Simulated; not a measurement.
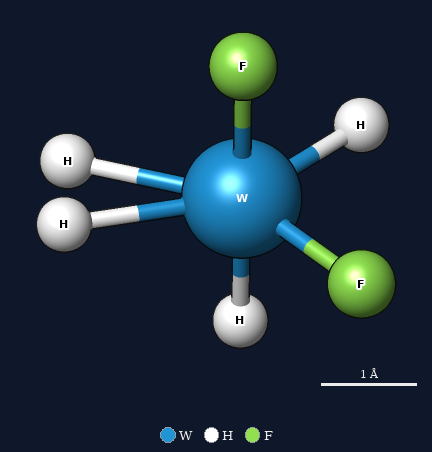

*The structure as given in the input (ball-and-stick view, seen at a tilt). Sticks mark near contacts.*

# Geometry relaxation of WH₄F₂

WH₄F₂, computed with RKS PBE-D4/def2-TZVP.

The input holds or restrains some coordinates. It belongs to a series of runs on one base structure; here: pulled along the bonds that form and break, towards end A.

Input
```yaml
crystal:
  periodic: [false, false, false]
  atoms:
    - { symbol: W, position_ang: [0.0, 0.0, 0.0] }
    - { symbol: H, position_ang: [0.9528, 0.0, 1.6669] }
    - { symbol: H, position_ang: [1.6669, 0.0, 0.9528] }
    - { symbol: F, position_ang: [0.0, 1.85, 0.0] }
    - { symbol: H, position_ang: [-1.72, 0.0, 0.0] }
    - { symbol: H, position_ang: [0.0, -1.72, 0.0] }
    - { symbol: F, position_ang: [0.0, 0.0, -1.85] }
basis:
  gaussian: { orbitals: def2-TZVP }
hamiltonian:
  xc: pbe
  dispersion: d4
relax:
  f_tol: 0.15
  max_steps: 25
  restrain:
    - { distance: [1, 2], at: 1.86, k: 30.0 }
    - { distance: [0, 1], at: 1.72, k: 30.0 }
    - { distance: [0, 2], at: 1.72, k: 30.0 }
output:
  orbitals: {}
```

Command:
```bash
dft run input.yaml --threads 4 --pin off --max-ram 5120MiB --backend cpu --events-out ev --progress --plain --runs-dir out
```

Output
```
The last accepted step is kept in [file] (removed where the run ends without a failure and the disk answers)
Engine: dft, x86_64-unknown-linux-gnu
Functional definition: PBE
  parameter kappa = 0.804
  parameter beta = 0.06672455060314922
  exchange = pbe_x(kappa = kappa, mu = beta*pi^2/3)
  correlation = pbe_c(beta = beta)
812 factors; their error is unknown
mean field evaluation 1: about -7315.3693 eV, gradient 5.0e1 eV
mean field evaluation 2: about -7249.4632 eV, gradient 2.0e2 eV
mean field evaluation 4: about -7316.4474 eV, gradient 3.5e1 eV
mean field evaluation 8: about -7319.1678 eV, gradient 1.5e1 eV
mean field evaluation 16: about -7320.5183 eV, gradient 5.8e-2 eV
mean field evaluation 32: about -7320.1324 eV, gradient 1.1e-2 eV
mean field -7320.50735182 eV, -269.0236831613 hartree, gradient 1.7e-5 eV, S^2 0.000000; 4 other end points of the search recorded, 0 dependent functions left out
the calculation of the forces begins
reference -7320.50739448 eV, -269.0236847291 hartree; 18, 18 occupied and 108, 108 virtual orbitals, 812 factors
relax step   1: F+E_penalty+E_count = -7320.61793523 eV  Δ(F+E_penalty+E_count) = +0.000e0 eV  max|allowed force component| = 2.766e0 eV/Å  E_restraint = 12.04025589 eV  max|allowed force component, restraints' pulls added| = 2.119e1 eV/Å  Δτ_max = 0.0000 Å  (158 SCF iters, accepted)
  distance H 1 - H 2 = 1.0099 Å
  distance W 0 - H 1 = 1.9200 Å
  distance W 0 - H 2 = 1.9200 Å
these checks for a lower state are left out or cut short: starts, cluster_reference, orbital_swaps, neighbouring_geometries, increment
812 factors; their error is unknown
mean field -7320.75670278 eV, -269.0328466399 hartree, gradient 5.2e-5 eV, S^2 0.000000; 1 other end points of the search recorded, 0 dependent functions left out
[... from here on the field's lines of each further geometry are left out, up to the last ...]
relax step   2: F+E_penalty+E_count = -7320.86675753 eV  Δ(F+E_penalty+E_count) = -2.488e-1 eV  max|allowed force component| = 2.043e0 eV/Å  E_restraint = 4.30630081 eV  max|allowed force component, restraints' pulls added| = 1.355e1 eV/Å  Δτ_max = 0.1933 Å  (63 SCF iters, accepted)
relax step   3: F+E_penalty+E_count = -7321.37999925 eV  Δ(F+E_penalty+E_count) = -5.132e-1 eV  max|allowed force component| = 2.219e0 eV/Å  E_restraint = 0.62066536 eV  max|allowed force component, restraints' pulls added| = 5.540e0 eV/Å  Δτ_max = 0.1948 Å  (46 SCF iters, accepted)
relax step   4: F+E_penalty+E_count = -7322.34255767 eV  Δ(F+E_penalty+E_count) = -9.626e-1 eV  max|allowed force component| = 1.731e0 eV/Å  E_restraint = 0.06502769 eV  max|allowed force component, restraints' pulls added| = 1.804e0 eV/Å  Δτ_max = 0.1989 Å  (46 SCF iters, accepted)
relax step   5: F+E_penalty+E_count = -7323.13380434 eV  Δ(F+E_penalty+E_count) = -7.912e-1 eV  max|allowed force component| = 1.356e0 eV/Å  E_restraint = 0.02385965 eV  max|allowed force component, restraints' pulls added| = 1.649e0 eV/Å  Δτ_max = 0.1972 Å  (36 SCF iters, accepted)
relax step   6: F+E_penalty+E_count = -7323.74677975 eV  Δ(F+E_penalty+E_count) = -6.130e-1 eV  max|allowed force component| = 5.498e-1 eV/Å  E_restraint = 0.00786822 eV  max|allowed force component, restraints' pulls added| = 1.195e0 eV/Å  Δτ_max = 0.1949 Å  (37 SCF iters, accepted)
relax step   7: F+E_penalty+E_count = -7323.89449228 eV  Δ(F+E_penalty+E_count) = -1.477e-1 eV  max|allowed force component| = 4.198e-1 eV/Å  E_restraint = 0.00154423 eV  max|allowed force component, restraints' pulls added| = 4.216e-1 eV/Å  Δτ_max = 0.1819 Å  (38 SCF iters, accepted)
relax step   8: F+E_penalty+E_count = -7323.91731697 eV  Δ(F+E_penalty+E_count) = -2.282e-2 eV  max|allowed force component| = 2.336e-1 eV/Å  E_restraint = 0.00503076 eV  max|allowed force component, restraints' pulls added| = 3.507e-1 eV/Å  Δτ_max = 0.0354 Å  (33 SCF iters, accepted)
relax step   9: F+E_penalty+E_count = -7323.91496843 eV  Δ(F+E_penalty+E_count) = +2.349e-3 eV  max|allowed force component| = 2.880e-1 eV/Å  E_restraint = 0.00490972 eV  max|allowed force component, restraints' pulls added| = 3.413e-1 eV/Å  Δτ_max = 0.0725 Å  (39 SCF iters, rejected (line search))
the calculation of the forces begins
reference -7323.80816238 eV, -269.1449857118 hartree; 18, 18 occupied and 108, 108 virtual orbitals, 812 factors
relax step  10: F+E_penalty+E_count = -7323.91895688 eV  Δ(F+E_penalty+E_count) = -1.640e-3 eV  max|allowed force component| = 2.741e-1 eV/Å  E_restraint = 0.00143239 eV  max|allowed force component, restraints' pulls added| = 2.479e-2 eV/Å  Δτ_max = 0.0353 Å  (32 SCF iters, accepted)
  distance H 1 - H 2 = 1.8565 Å
  distance W 0 - H 1 = 1.7126 Å
  distance W 0 - H 2 = 1.7146 Å
812 factors; their error is unknown
mean field evaluation 128: about -7323.8176 eV, gradient 1.2e0 eV
```

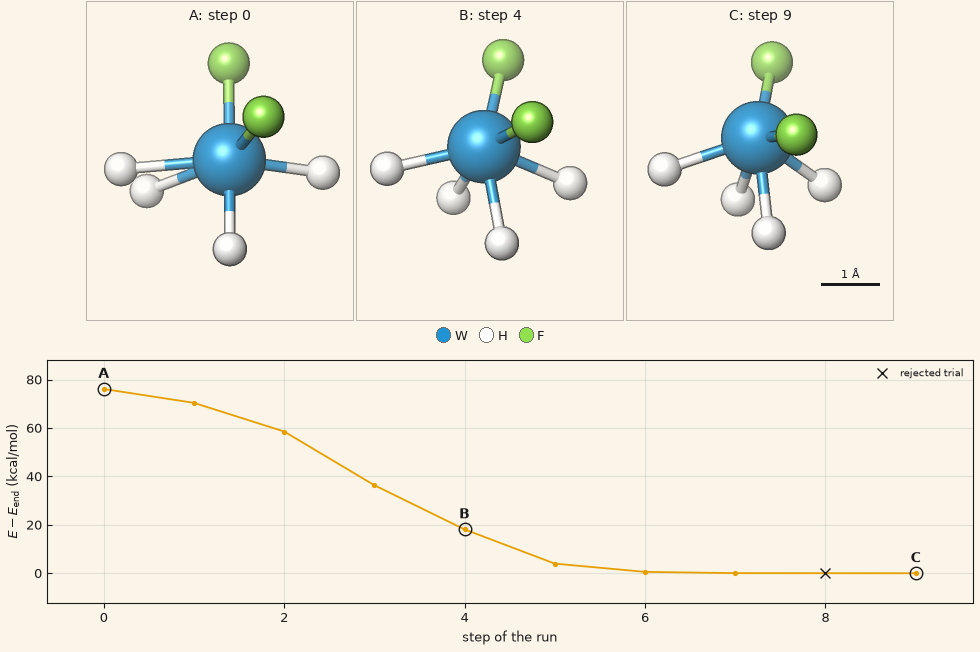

*Frames of the restrained relaxation (ball-and-stick view, seen at a tilt) above the curves, on which the letters mark them (the first geometry is step 0 here and step 1 in the log).*

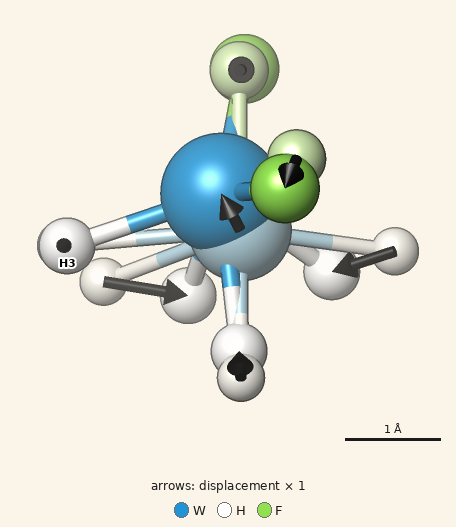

*Start (faint) and end (solid) with the displacements as black arrows, at true length (ball-and-stick view, seen at a tilt). The two geometries are laid on each other by the best rigid fit.*

H2 moves most after the best rigid fit: 0.90 Å. By element the largest moves are H 0.90 Å, F 0.46 Å, W 0.45 Å. Among the contacts that change: W1–H2 1.920 → 1.713 Å, W1–H5 1.720 → 1.665 Å, W1–F4 1.850 → 1.879 Å, W1–H6 1.720 → 1.698 Å. Among the angles that change: H2–W1–H5 119.8° → 56.2°, F4–W1–H6 180.0° → 143.0°, F4–W1–F7 90.0° → 126.1°. Over 9 geometry steps the energy falls by 76.1 kcal/mol. Largest force component: 2.8 eV/Å at the start, 0.27 eV/Å at the end. The line search rejected the trial step at point 8 (counted from 0) and went back. (Atoms are counted from 1 in the order of the input.)

```
mean field -7323.80812274 eV, -269.1449842553 hartree, gradient 4.1e-5 eV, S^2 0.000000; 1 other end points of the search recorded, 0 dependent functions left out
the calculation of the forces begins
reference -7323.80816238 eV, -269.1449857118 hartree; 18, 18 occupied and 108, 108 virtual orbitals, 812 factors
Total energy: -7323.91899652 eV, -269.1490587915 hartree
Atom 0 at     0.282068     0.284132    -0.210986 Å, force     0.088628    -0.077202     0.264002 eV/Å
Atom 1 at     0.098276    -0.140869     1.437872 Å, force     0.120569     0.055105    -0.274074 eV/Å
Atom 2 at     1.732880    -0.206161     0.560121 Å, force    -0.249391     0.037698    -0.008643 eV/Å
Atom 3 at    -0.138238     2.037710     0.318837 Å, force     0.009471     0.011924     0.016384 eV/Å
Atom 4 at    -1.180410    -0.085153     0.493032 Å, force     0.007212    -0.006314     0.014035 eV/Å
Atom 5 at    -0.041555    -1.347998     0.126873 Å, force     0.016540    -0.007829     0.010573 eV/Å
Atom 6 at     0.146679    -0.411660    -1.956048 Å, force     0.006970    -0.013383    -0.022277 eV/Å
Dipole moment:     0.150817     0.198219    -0.155795 e Å
```

Trajectory as extended XYZ (Å, eV, eV/Å), 10 frames, from step=1 to step=10
```
7
Properties=species:S:1:pos:R:3:forces:R:3 step=1 energy=-7320.61794
W     0.0000    0.0000    0.0000    0.8795   1.1358  -2.7660
H     0.9528    0.0000    1.6669   -0.1818   0.6782   0.1108
H     1.6669    0.0000    0.9528   -1.2176  -1.3751   0.3927
F     0.0000    1.8500    0.0000    0.4663   2.0008   0.7967
H    -1.7200    0.0000    0.0000   -0.1380  -1.1639   1.1817
H     0.0000   -1.7200    0.0000    0.2946  -0.7475   0.3934
F     0.0000    0.0000   -1.8500   -0.1031  -0.5282  -0.1094
7
Properties=species:S:1:pos:R:3:forces:R:3 step=2 energy=-7320.86676
W     0.0735    0.0180    0.0236    1.9094   2.0431  -1.6922
H     0.7812    0.0105    1.7552   -1.2222   0.2341  -0.1936
H     1.7442   -0.0212    0.7951   -1.0255  -1.1789  -0.1183
F     0.0086    1.8766    0.0125    0.0210   0.7414   0.5150
H    -1.7133   -0.0180    0.0190    0.2129  -1.0444   1.5294
H     0.0059   -1.7283    0.0067    0.0038  -0.2263   0.2043
F    -0.0005   -0.0077   -1.8424    0.1005  -0.5689  -0.2446
7
Properties=species:S:1:pos:R:3:forces:R:3 step=3 energy=-7321.38000
W     0.1729    0.0598    0.0459    1.1499   0.9396  -2.2193
H     0.5959    0.0251    1.8133   -1.0797  -0.1893  -0.4376
H     1.8210   -0.0629    0.6575   -0.5682  -0.7387   0.3054
F    -0.0021    1.8933    0.0201   -0.4437   0.7178   0.3830
H    -1.6971   -0.0437    0.0693    0.9990  -0.5910   1.5189
H     0.0002   -1.7195    0.0069   -0.2984   0.3940   0.1850
F     0.0089   -0.0220   -1.8434    0.2410  -0.5325   0.2647
7
Properties=species:S:1:pos:R:3:forces:R:3 step=4 energy=-7322.34256
W     0.2734    0.1136   -0.0214   -0.0243   0.8492  -1.6346
H     0.4076    0.0145    1.7514   -0.7284  -0.4936  -0.3639
H     1.8621   -0.1292    0.6341   -0.4158  -0.3745   0.4586
F    -0.0611    1.9366    0.0423   -0.3699   0.0752   0.4271
H    -1.5786   -0.0843    0.2238    1.7311  -0.1911   0.9388
H    -0.0404   -1.6593    0.0205   -0.2417   0.7706   0.2722
F     0.0367   -0.0620   -1.8810    0.0489  -0.6358  -0.0982
7
Properties=species:S:1:pos:R:3:forces:R:3 step=5 energy=-7323.13380
W     0.3087    0.1681   -0.0829   -0.2188   0.5466  -1.0803
H     0.2857   -0.0378    1.6631   -0.5027  -0.5481  -0.4155
H     1.8438   -0.1603    0.6439   -0.3518  -0.2329   0.3414
F    -0.1021    1.9685    0.0885   -0.2366   0.1187   0.4227
H    -1.4060   -0.1016    0.3177    1.3560  -0.0350   0.5703
H    -0.0659   -1.5740    0.0554   -0.0726   0.7814   0.2692
F     0.0355   -0.1329   -1.9160    0.0265  -0.6307  -0.1079
7
Properties=species:S:1:pos:R:3:forces:R:3 step=6 energy=-7323.74678
W     0.3211    0.2372   -0.1505    0.0452  -0.0361  -0.3640
H     0.1709   -0.1268    1.5456   -0.1298  -0.1819  -0.5498
H     1.7972   -0.1892    0.6414   -0.3277  -0.0752   0.0698
F    -0.1379    2.0145    0.1703   -0.0972   0.1005   0.3140
H    -1.2296   -0.1030    0.4005    0.3513   0.0044   0.2970
H    -0.0652   -1.4482    0.1100    0.0521   0.5192   0.0974
F     0.0431   -0.2544   -1.9475    0.1061  -0.3309   0.1356
7
Properties=species:S:1:pos:R:3:forces:R:3 step=7 energy=-7323.89449
W     0.3136    0.2973   -0.2167   -0.0752  -0.4198   0.3519
H     0.0931   -0.1673    1.4210    0.1913   0.2597  -0.3468
H     1.7462   -0.2198    0.5896   -0.2835   0.1001  -0.1157
F    -0.1704    2.0407    0.3253    0.1562  -0.1536  -0.1033
H    -1.1407   -0.0758    0.4634   -0.2170  -0.0232   0.0544
H    -0.0460   -1.3199    0.1470    0.1162   0.0169  -0.1388
F     0.1040   -0.4253   -1.9598    0.1120   0.2200   0.2983
7
Properties=species:S:1:pos:R:3:forces:R:3 step=8 energy=-7323.91732
W     0.2966    0.2807   -0.2058    0.1215   0.0847   0.0733
H     0.0973   -0.1465    1.4350    0.1267   0.0506  -0.2042
H     1.7372   -0.2099    0.5867   -0.2336   0.0269  -0.0334
F    -0.1433    2.0368    0.3029    0.0214  -0.0340   0.0396
H    -1.1676   -0.0882    0.4785   -0.0782  -0.0187   0.0434
H    -0.0343   -1.3443    0.1283   -0.0071  -0.0941   0.0339
F     0.1138   -0.3986   -1.9558    0.0492  -0.0154   0.0475
7
Properties=species:S:1:pos:R:3:forces:R:3 step=9 energy=-7323.91497 accepted=F
W     0.2670    0.2820   -0.2075    0.2880  -0.0179   0.1643
H     0.1214   -0.1509    1.4390    0.0309   0.0522  -0.2090
H     1.7318   -0.2091    0.5367   -0.2572   0.0638   0.0229
F    -0.1472    2.0382    0.3121   -0.0171   0.0676   0.0530
H    -1.1899   -0.0879    0.5026   -0.0271   0.0200   0.0895
H    -0.0695   -1.3397    0.1457    0.0383  -0.0989  -0.0832
F     0.1861   -0.4026   -1.9589   -0.0558  -0.0868  -0.0376
7
Properties=species:S:1:pos:R:3:forces:R:3 step=10 energy=-7323.91896
W     0.2821    0.2841   -0.2110    0.0886  -0.0772   0.2640
H     0.0983   -0.1409    1.4379    0.1206   0.0551  -0.2741
H     1.7329   -0.2062    0.5601   -0.2494   0.0377  -0.0086
F    -0.1382    2.0377    0.3188    0.0095   0.0119   0.0164
H    -1.1804   -0.0852    0.4930    0.0072  -0.0063   0.0140
H    -0.0416   -1.3480    0.1269    0.0165  -0.0078   0.0106
F     0.1467   -0.4117   -1.9560    0.0070  -0.0134  -0.0223
```

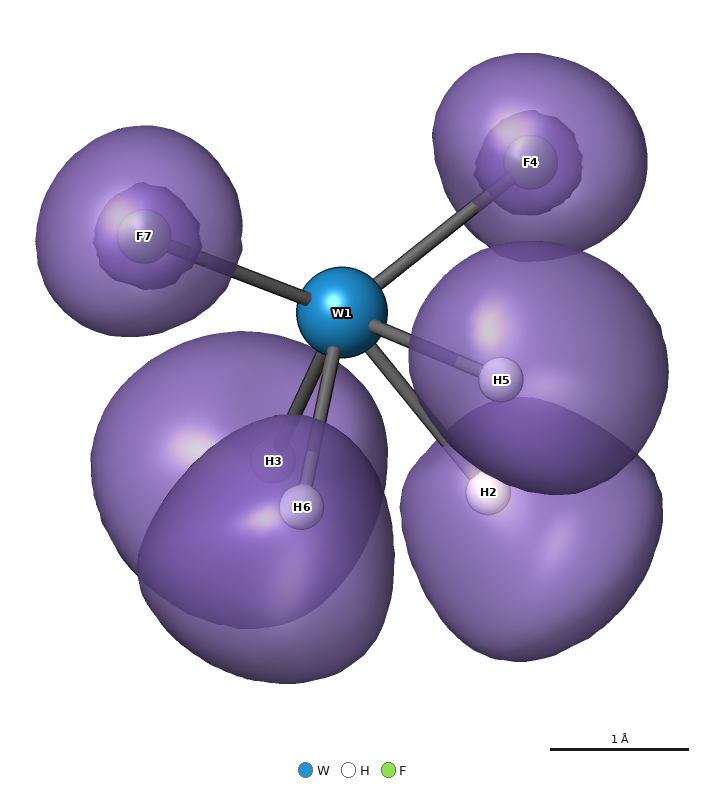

*Isosurface of the electron localisation function at 0.75 (purple), seen at an oblique angle. Core shells and regions of very low density are left out.*

Along the contacts the grid gives the following. W–F (1.88 Å): the ELF peaks at about 0.80 in the valence shell of F, 0.5 Å from its nucleus, and drops to about 0.25 between the two atoms. W–H (1.66 Å): the ELF climbs to about 1 towards the hydrogen, as it does in any bond to H.

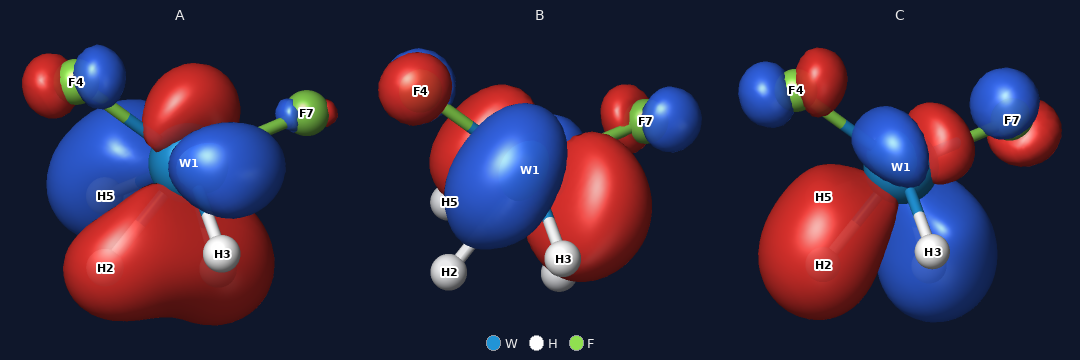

*Three frontier orbitals at ±0.15 Å⁻³ᐟ² (red and blue are the two phases).*

A is the HOMO−1 (−7.62 eV). Its weight (Hirshfeld) is mainly on W1 (55 %), H5 (15 %), H6 (10 %) and H2 (10 %). C is the HOMO (−6.89 eV). By Hirshfeld shares it lies mainly on W1 (40 %), H6 (20 %), H2 (20 %) and F7 (10 %). B is the LUMO (−4.31 eV). It lies mainly on W1 (70 %) and F4 (10 %). The HOMO–LUMO gap is 2.58 eV between the orbital energies.

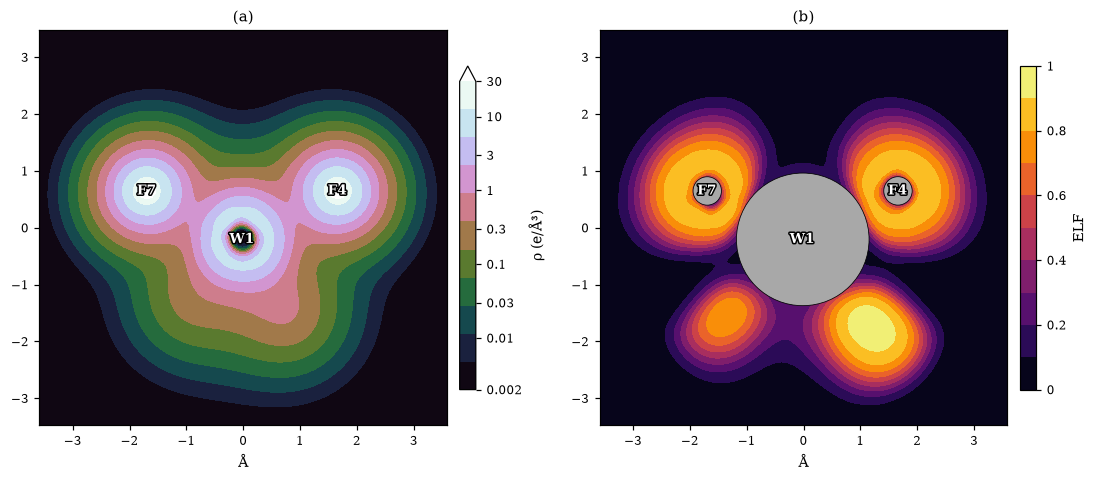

*(a) electron density; (b) electron localisation function on the plane of atoms F4, W1 and F7. Grey discs, where drawn, cover atomic cores.*

Summary

- outcome: converged under the restraints of the input
- total energy: −7323.9190 eV
- mean-field energy: −7323.8082 eV
- largest force (length of the vector) at the end, held atoms and coordinates included: 0.304 eV/Å
- hardware: 4 threads of Intel Xeon @ 2.90GHz (Ice Lake), 32 GiB of memory available, shared host
- wall time: 13 s (CPU time 45 s)
- peak memory: 0.23 GiB
